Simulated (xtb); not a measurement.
**Calculation of the molecule and its ions of WSCl4**

The run: calculation of the molecule and its ions of WSCl4, SMILES [S]=[W]([Cl])([Cl])([Cl])[Cl]. Method and program: GFN1-xTB (xtb 6.7.1).

The geometry was optimised with GFN1-xTB.

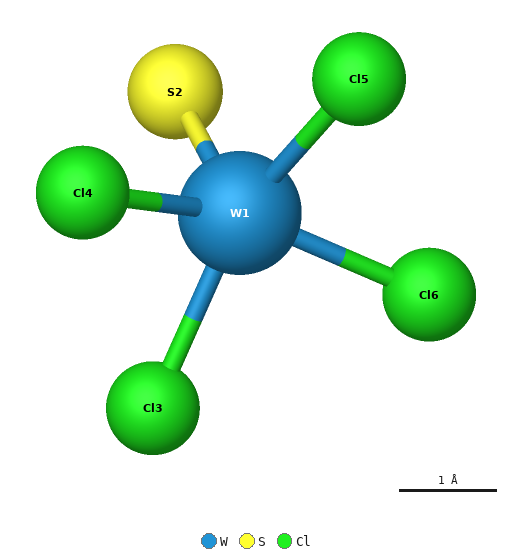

*The structure (ball-and-stick view, seen at a tilt; atoms are numbered from 1 in the order of the input). Sticks mark near contacts.*

Bond lengths as drawn: Cl–W 2.26 Å and S–W 2.15 Å.

The input (input.xyz):
```
6

W      0.00001    -0.00002     0.00368
S      0.00297    -0.00718     2.15601
Cl     2.19257     0.01334    -0.54294
Cl    -0.01225     2.19511    -0.53262
Cl    -2.19406    -0.00974    -0.53690
Cl     0.01078    -2.19152    -0.54722
```

Run on 1 thread of Intel Xeon @ 2.70GHz, 189 GiB of memory available, shared host.

Launched with:
```bash
xtb input.xyz --vipea --acc 1000 -c 0 --gfn 1 | tee input.out
```

What the program printed:
```
* xtb version 6.7.1
   ID    Z sym.   atoms
    1   74 W      1
    2   16 S      2
    3   17 Cl     3-6

           -------------------------------------------------
          |                Calculation Setup                |
           -------------------------------------------------

          program call               : xtb input.xyz --vipea --acc 1000 -c 0 --gfn 1
          coordinate file            : input.xyz
          omp threads                :                     1

           -------------------------------------------------
          |                 G F N 1 - x T B                 |
           -------------------------------------------------

      * Hamiltonian:
        H0-scaling (s, p, d)           1.850000    2.250000    2.000000
        zeta-weighting                 0.000000
      * Dispersion:
        s8                             2.400000
        a1                             0.630000
        a2                             5.000000
        s9                             0.000000
      * Repulsion:
        kExp                           1.500000
        rExp                           1.000000
      * Coulomb:
        alpha                          2.000000
        third order                    atomic
        anisotropic                    false
      * Halogen bond correction:
        rad-scale                      1.300000
        damping                        0.440000

          ...................................................
          :                      SETUP                      :
          :.................................................:
          :  # basis functions                  60          :
          :  # atomic orbitals                  54          :
          :  # shells                           18          :
          :  # electrons                        40          :
          :  # halogen bonds                     4          :
          :  max. iterations                   250          :
          :  Hamiltonian                  GFN1-xTB          :
          :  restarted?                      false          :
          :  GBSA solvation                  false          :
          :  PC potential                    false          :
          :  electronic temp.          300.0000000     K    :
          :  accuracy                 1000.0000000          :
          :  -> integral cutoff          0.2000000E+02      :
          :  -> integral neglect         0.1000000E-04      :
          :  -> SCF convergence          0.1000000E-02 Eh   :
          :  -> wf. convergence          0.2000000E-01 e    :
          :  Broyden damping             0.4000000          :
          :  net charge                          0          :
          :  unpaired electrons                  0          :
          ...................................................

 iter      E             dE          RMSdq      gap      omega  full diag
   1    -23.2494858 -0.232495E+02  0.776E+00    2.82       0.0  T
   2    -23.2600174 -0.105316E-01  0.437E+00    2.84       1.0  T
   3    -23.2568210  0.319645E-02  0.159E+00    2.58       1.0  T
   4    -23.2549464  0.187457E-02  0.111E+00    2.96       1.0  T
   5    -23.2611926 -0.624615E-02  0.277E-02    2.75       1.5  T
   6    -23.2611940 -0.139524E-05  0.169E-02    2.75       2.4  T
   7    -23.2611940 -0.632159E-07  0.788E-04    2.75      51.8  T

   *** convergence criteria satisfied after 7 iterations ***

         #    Occupation            Energy/Eh            Energy/eV
      -------------------------------------------------------------
         1        2.0000           -0.9667112             -26.3056
       ...           ...                  ...                  ...
        14        2.0000           -0.5029655             -13.6864
        15        2.0000           -0.4994021             -13.5894
        16        2.0000           -0.4985377             -13.5659
        17        2.0000           -0.4985368             -13.5659
        18        2.0000           -0.4898828             -13.3304
        19        2.0000           -0.4736191             -12.8878
        20        2.0000           -0.4736184             -12.8878 (HOMO)
        21                         -0.3725970             -10.1389 (LUMO)
        22                         -0.3365365              -9.1576
        23                         -0.3365335              -9.1575
        24                         -0.2729878              -7.4284
        25                         -0.2047343              -5.5711
       ...                                ...                  ...
        54                          0.8173832              22.2421
      -------------------------------------------------------------
                  HL-Gap            0.1010214 Eh            2.7489 eV
             Fermi-level           -0.4231077 Eh          -11.5133 eV

 SCC (total)                   0 d,  0 h,  0 min,  0.018 sec
 SCC setup                      ...        0 min,  0.000 sec (  0.569%)
 Dispersion                     ...        0 min,  0.000 sec (  0.177%)
 classical contributions        ...        0 min,  0.000 sec (  0.105%)
 integral evaluation            ...        0 min,  0.005 sec ( 27.717%)
 iterations                     ...        0 min,  0.004 sec ( 24.101%)
 molecular gradient             ...        0 min,  0.008 sec ( 45.850%)
 printout                       ...        0 min,  0.000 sec (  1.380%)

         :::::::::::::::::::::::::::::::::::::::::::::::::::::
         ::                     SUMMARY                     ::
         :::::::::::::::::::::::::::::::::::::::::::::::::::::
         :: total energy             -23.195791369412 Eh    ::
         :: gradient norm              0.000016086172 Eh/a0 ::
         :: HOMO-LUMO gap              2.748931260266 eV    ::
         ::.................................................::
         :: SCC energy               -23.261194023907 Eh    ::
         :: -> electrostatic           0.060936294246 Eh    ::
         :: repulsion energy           0.070665136815 Eh    ::
         :: dispersion energy         -0.005262482319 Eh    ::
         :: halogen bond corr.         0.000000000000 Eh    ::
         :: add. restraining           0.000000000000 Eh    ::
         :: total charge              -0.000000000000 e     ::
         :::::::::::::::::::::::::::::::::::::::::::::::::::::

           -------------------------------------------------
          |        vertical delta SCC IP calculation        |
           -------------------------------------------------

 iter      E             dE          RMSdq      gap      omega  full diag
   1    -22.6398548 -0.226399E+02  0.260E+00    2.75       0.0  T
   2    -22.5574491  0.824057E-01  0.497E+00    2.82       1.0  T
   3    -22.6705543 -0.113105E+00  0.242E+00    2.88       1.0  T
   4    -22.6984171 -0.278628E-01  0.109E+00    2.91       1.0  T
   5    -22.6290512  0.693659E-01  0.306E+00    2.78       1.0  T
   6    -22.6986908 -0.696396E-01  0.111E-01    2.87       1.0  T
   7    -22.6972912  0.139960E-02  0.397E-01    2.88       1.0  T
   8    -22.6982854 -0.994217E-03  0.215E-01    2.87       1.0  T
   9    -22.6985338 -0.248335E-03  0.136E-01    2.87       1.0  T
  10    -22.6987026 -0.168856E-03  0.122E-02    2.87       3.3  T
     SCC iter.                  ...        0 min,  0.006 sec
     gradient                   ...        0 min,  0.008 sec
------------------------------------------------------------------------
empirical IP shift (eV):    4.8455
delta SCC IP (eV):   10.4607
------------------------------------------------------------------------
           -------------------------------------------------
          |        vertical delta SCC EA calculation        |
           -------------------------------------------------

 iter      E             dE          RMSdq      gap      omega  full diag
   1    -23.5118323 -0.235118E+02  0.376E+00    0.85       0.0  T
   2    -23.5303225 -0.184902E-01  0.237E+00    1.05       1.0  T
   3    -23.5279970  0.232546E-02  0.237E+00    0.84       1.0  T
   4    -23.5398621 -0.118651E-01  0.116E+00    0.97       1.0  T
   5    -23.5400136 -0.151480E-03  0.227E-01    1.00       1.0  T
   6    -23.5402093 -0.195740E-03  0.489E-02    0.98       1.0  T
   7    -23.5401995  0.987739E-05  0.417E-02    0.98       1.0  T
     SCC iter.                  ...        0 min,  0.004 sec
     gradient                   ...        0 min,  0.008 sec
------------------------------------------------------------------------
empirical EA shift (eV):    4.8455
delta SCC EA (eV):    2.7466
------------------------------------------------------------------------
           -------------------------------------------------
          |                Property Printout                |
           -------------------------------------------------

    * Orbital Energies and Occupations

         #    Occupation            Energy/Eh            Energy/eV
      -------------------------------------------------------------
         1        2.0000           -0.7843847             -21.3442
       ...           ...                  ...                  ...
         9        2.0000           -0.3753487             -10.2138
        10        2.0000           -0.3753482             -10.2137
        11        2.0000           -0.3736541             -10.1676
        12        2.0000           -0.3626659              -9.8686
        13        2.0000           -0.3626654              -9.8686
        14        2.0000           -0.3428552              -9.3296
        15        2.0000           -0.3379407              -9.1958
        16        2.0000           -0.3379398              -9.1958
        17        2.0000           -0.3299136              -8.9774
        18        2.0000           -0.3152934              -8.5796
        19        2.0000           -0.2952037              -8.0329
        20        2.0000           -0.2952027              -8.0329
        21        1.0000           -0.1846957              -5.0258 (HOMO)
        22                         -0.1487096              -4.0466 (LUMO)
        23                         -0.1487066              -4.0465
        24                         -0.0864788              -2.3532
        25                         -0.0204140              -0.5555
        26                          0.0937237               2.5504
        27                          0.0960359               2.6133
        28                          0.0968902               2.6365
        29                          0.0968905               2.6365
        30                          0.0973993               2.6504
        31                          0.0988323               2.6894
        32                          0.0988329               2.6894
       ...                                ...                  ...
        54                          1.0072463              27.4086
      -------------------------------------------------------------
                  HL-Gap            0.0359862 Eh            0.9792 eV
             Fermi-level           -0.2034902 Eh           -5.5372 eV

  Mulliken/CM5 charges         n(s)   n(p)   n(d)
     1W     1.05660  1.52584   0.364  0.895  3.684
     2S    -0.31950 -0.46831   1.863  4.469 -0.013
     3Cl   -0.43427 -0.51438   1.876  5.562 -0.004
     4Cl   -0.43428 -0.51439   1.876  5.562 -0.004
     5Cl   -0.43427 -0.51438   1.876  5.562 -0.004
     6Cl   -0.43427 -0.51438   1.876  5.562 -0.004

Wiberg/Mayer (AO) data.
largest (>0.10) Wiberg bond orders for each atom

 ---------------------------------------------------------------------------
     #   Z sym  total        # sym  WBO       # sym  WBO       # sym  WBO
 ---------------------------------------------------------------------------
     1  74 W    5.802 --     2 S    2.298     5 Cl   0.876     6 Cl   0.876
                             3 Cl   0.876     4 Cl   0.876
     2  16 S    2.519 --     1 W    2.298
     3  17 Cl   1.000 --     1 W    0.876
     4  17 Cl   1.000 --     1 W    0.876
     5  17 Cl   1.000 --     1 W    0.876
     6  17 Cl   1.000 --     1 W    0.876
 ---------------------------------------------------------------------------

Topologies differ in total number of bonds
Writing topology from bond orders to xtbtopo.mol

 dipole moment from electron density (au)
     X       Y       Z
  -0.0002   0.0003  -0.0963  total (Debye):    0.245

           -------------------------------------------------
          | TOTAL ENERGY              -23.474796806517 Eh   |
          | GRADIENT NORM               0.077599851207 Eh/α |
          | HOMO-LUMO GAP               0.979233054093 eV   |
           -------------------------------------------------

------------------------------------------------------------------------
------------------------------------------------------------------------
 total:
 *  cpu-time:     0 d,  0 h,  0 min,  0.063 sec
 * ratio c/w:     1.000 speedup
 SCF:
 *  cpu-time:     0 d,  0 h,  0 min,  0.053 sec
 * ratio c/w:     1.000 speedup
```

Key numbers:

- outcome: converged
- electrons treated: 40
- total energy: −23.195791 hartree
- dispersion energy: −0.005262 hartree
- basis functions: 60
- peak memory: 0.073 GiB

Remarks:

Settings chosen away from the usual ones: method = gfn1-xtb; task = vipea; x = {"accuracy": 1000}; geo = {"prev": "A"}. These settings are looser than, or depart from, a standard set-up, so the numbers are not reference values for this system.
